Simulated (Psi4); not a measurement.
**SiPH3F− (SMILES F[SiH-]P) at HF/3-21G**

Aim: the vertical singlet–triplet gap of SiPH3F− at HF/3-21G, from 2 runs. 

The calculation is run with Psi4 1.11.

**1. The system as given**

SiPH3F− has 6 atoms, charge -1, and is taken as a singlet. SMILES: `F[SiH-]P`. The coordinates come from a GFN2-xTB relaxation. This is one conformer, not always the lowest.

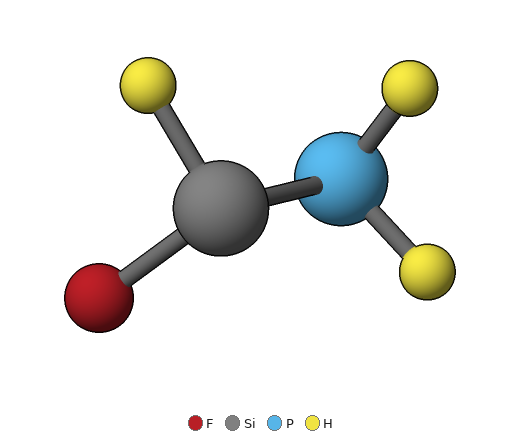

Viewed from a chosen angle; fluorine red, silicon grey, phosphorus blue, hydrogen yellow.

**2. The energy at HF/3-21G**

Input file input.json:

```json
{
  "schema_name": "qcschema_input",
  "schema_version": 1,
  "molecule": {
    "schema_name": "qcschema_molecule",
    "schema_version": 2,
    "symbols": ["F", "Si", "P", "H", "H", "H"],
    "geometry": [-2.75314199, -2.84201581, 1.25031839, -1.50116064, -0.90275996, -0.9638926, 1.50535583, 1.20417128, 1.19699032, 0.27009855, -2.90689011, -1.96195146, 2.43814354, 2.11673892, -1.04989404, 0.0407236, 3.33075568, 1.52842939],
    "molecular_charge": -1,
    "molecular_multiplicity": 1,
    "fix_symmetry": "c1",
    "fix_com": true,
    "fix_orientation": true
  },
  "driver": "energy",
  "model": {
    "method": "scf",
    "basis": "3-21G"
  },
  "keywords": {
    "puream": true,
    "e_convergence": 1e-09,
    "d_convergence": 1e-08,
    "scf_type": "pk"
  }
}
```

Command:

```sh
psi4 --qcschema input.json -n 1 --memory 1600MB
```

stdout:

```text
[...]
  Running in c1 symmetry.
[...]
  Nuclear repulsion =  141.611045440840712
[...]
  Multiplicity = 1
[...]
  Nalpha       = 21
  Nbeta        = 21
[...]
    Number of basis functions: 41
[...]
   @RHF iter   1:  -726.98740629008125   -7.07976e-01   8.80592e-03 DIIS/ADIIS
[...]
   @RHF iter  11:  -727.05872371183500   -3.52429e-12   2.32967e-09 DIIS
[...]
    Orbital Energies [Eh]
    ---------------------
    Doubly Occupied:
       1A    -79.165298     2A    -68.084407     3A    -25.862024
       4A     -7.243605     5A     -5.888170     6A     -5.127808
       7A     -5.127015     8A     -5.125312     9A     -3.982702
      10A     -3.981600    11A     -3.979521    12A     -1.287110
      13A     -0.692061    14A     -0.481280    15A     -0.384164
      16A     -0.375065    17A     -0.350686    18A     -0.319257
      19A     -0.230785    20A     -0.193079    21A     -0.068471
[...]
  @RHF Final Energy:  -727.05872371183500
   => Energetics <=
    Nuclear Repulsion Energy =            141.6110454408407122
    One-Electron Energy =               -1301.4407003940846153
    Two-Electron Energy =                 432.7709312414087321
    Total Energy =                       -727.0587237118350004
[...]
 Multipole Moments:
 ------------------------------------------------------------------------------------
     Multipole            Electronic (a.u.)      Nuclear  (a.u.)        Total (a.u.)
 ------------------------------------------------------------------------------------
 L = 1.  Multiply by 2.5417464519 to convert [e a0] to [Debye]
 Dipole X            :         21.2544076          -20.4652237            0.7891838
 Dipole Y            :         18.5367923          -17.6136080            0.9231843
 Dipole Z            :        -14.4840638           14.2298078           -0.2542560
 Magnitude           :                                                    1.2408571
[...]
```

The result, in JSON:

```text
{
 "driver": "energy",
 "model": {
  "method": "scf",
  "basis": "3-21G"
 },
 "success": true,
 "return_result": -727.058723711835,
 "properties": {
  "calcinfo_nbasis": 41,
  "calcinfo_nmo": 41,
  "calcinfo_nalpha": 21,
  "calcinfo_nbeta": 21,
  "calcinfo_natom": 6,
  "nuclear_repulsion_energy": 141.6110454408407,
  "return_energy": -727.058723711835,
  "scf_one_electron_energy": -1301.4407003940846,
  "scf_two_electron_energy": 432.77093124140873,
  "scf_dipole_moment": [0.789183846799407, 0.9231842648971202, -0.2542560097670119],
  "scf_total_energy": -727.058723711835,
  "scf_iterations": 11
 }
}
```

Wall time 2.4 s (1 thread of AMD EPYC 7R43 (Zen 3), shared host); peak memory 0.18 GiB.

**3. The triplet: energy and gradient at UHF/3-21G**

Input file fh3psi.py:

```python
import psi4

psi4.set_memory('1600 MB')
psi4.set_num_threads(1)
psi4.set_output_file('fh3psi.out', False)

mol = psi4.geometry("""
-1 3
F     -1.456900    -1.503930     0.661640
Si    -0.794380    -0.477720    -0.510070
P      0.796600     0.637220     0.633420
H      0.142930    -1.538260    -1.038220
H      1.290210     1.120130    -0.555580
H      0.021550     1.762560     0.808810
symmetry c1
no_reorient
no_com
""")

psi4.set_options({
    'reference': 'uhf',
    'puream': True,
    'e_convergence': 1e-09,
    'd_convergence': 1e-08,
    'scf_type': 'pk',
    'maxiter': 200,
})

e_tot, wfn = psi4.gradient('scf/3-21G', return_wfn=True)
psi4.oeprop(wfn, 'WIBERG_LOWDIN_INDICES', 'DIPOLE', 'QUADRUPOLE', title='SCF')
print('gradient / Eh bohr^-1')
print(e_tot.np.round(6))
print(f'energy = {wfn.energy():.10f} Eh')
```

Command:

```sh
python fh3psi.py
```

fh3psi.out:

```text
[...]
  Running in c1 symmetry.
[...]
  Nuclear repulsion =  141.611045252067555
[...]
  Multiplicity = 3
[...]
  Nalpha       = 22
  Nbeta        = 20
[...]
    Number of basis functions: 41
[...]
   @UHF iter   1:  -726.83329750052542   -5.53867e-01   9.49035e-03 ADIIS/DIIS
[...]
   @UHF iter  19:  -726.92054347734665   -4.66116e-12   7.20413e-09 DIIS
[...]
   @S^2 Observed:                2.005262667E+00
[...]
    Orbital Energies [Eh]
    ---------------------
    Alpha Occupied:
       1A    -79.180389     2A    -68.121664     3A    -25.846659
       4A     -7.256877     5A     -5.924257     6A     -5.141300
       7A     -5.140426     8A     -5.138874     9A     -4.023574
      10A     -4.020513    11A     -4.017041    12A     -1.284040
      13A     -0.704872    14A     -0.500732    15A     -0.391746
      16A     -0.367372    17A     -0.354793    18A     -0.337196
      19A     -0.244569    20A     -0.218531    21A     -0.146979
      22A      0.075925
    Alpha Virtual:
      23A      0.328350    24A      0.358394    25A      0.395772
[...]
  @UHF Final Energy:  -726.92054347734665
   => Energetics <=
    Nuclear Repulsion Energy =            141.6110452520675551
    One-Electron Energy =               -1300.9342541147252632
    Two-Electron Energy =                 432.4026653853110247
    Total Energy =                       -726.9205434773467687
  UHF NO Occupations:
  HONO-2 :   20  A 1.9985023
  HONO-1 :   21  A 1.0000000
[...]
  -Total Gradient:
     Atom            X                  Y                   Z
    ------   -----------------  -----------------  -----------------
       1        0.001756154530    -0.000076056131    -0.020184464274
       2        0.013863719753     0.031861004031     0.035610859393
       3       -0.010631242062    -0.000209602588    -0.029524938096
       4        0.008124375794     0.006398784445     0.015329189836
       5       -0.019324581636    -0.011006936503     0.011759460231
       6        0.006211573614    -0.026967193257    -0.012990107089
[...]
 Multipole Moments:
 ------------------------------------------------------------------------------------
     Multipole            Electronic (a.u.)      Nuclear  (a.u.)        Total (a.u.)
 ------------------------------------------------------------------------------------
 L = 1.  Multiply by 2.5417464519 to convert [e a0] to [Debye]
 Dipole X            :         21.2480089          -20.4652237            0.7827852
 Dipole Y            :         19.0324036          -17.6136081            1.4187955
 Dipole Z            :        -14.6711281           14.2298078           -0.4413203
 Magnitude           :                                                    1.6794335
 L = 2.  Multiply by 1.3450342976 to convert [e a0^2] to [Debye ang]
 Quadrupole XX       :       -175.4641390          139.7774815          -35.6866575
 Quadrupole XY       :       -126.4500033          121.0948866           -5.3551167
[...]
```

The script printed:

```text
gradient / Eh bohr^-1
[[ 1.7560e-03 -7.6000e-05 -2.0184e-02]
 [ 1.3864e-02  3.1861e-02  3.5611e-02]
 [-1.0631e-02 -2.1000e-04 -2.9525e-02]
 [ 8.1240e-03  6.3990e-03  1.5329e-02]
 [-1.9325e-02 -1.1007e-02  1.1759e-02]
 [ 6.2120e-03 -2.6967e-02 -1.2990e-02]]
energy = -726.9205434773 Eh
```

It took 3.3 s on 1 thread of AMD EPYC 7R43 (Zen 3), shared host; peak memory 0.18 GiB.

**4. Results**

Level: HF/3-21G.

```
                                                      quantity          value
                                         singlet: total energy  -727.05872 Eh
                                          singlet: HOMO energy       -1.86 eV
                                          singlet: LUMO energy        9.49 eV
singlet: HOMO–LUMO gap (to an unbound level, set by the basis)       11.35 eV
                                         triplet: total energy  -726.92054 Eh
                   triplet: HOMO energy (highest over α and β)        2.07 eV
                    triplet: LUMO energy (lowest over α and β)        6.17 eV
                                                 triplet: ⟨S²⟩          2.005
                             triplet: largest force on an atom     2.558 eV/Å
              vertical energy of the triplet above the singlet       3.760 eV
```

**Reading.** At this shape the triplet lies 3.76 eV (87 kcal/mol) above the singlet. For an anion a state so high probably lies above electron detachment. The HOMO (triplet) lies at positive energy, 2.07 eV: the electron is unbound at this level or held by a compact basis; values depend on the basis.
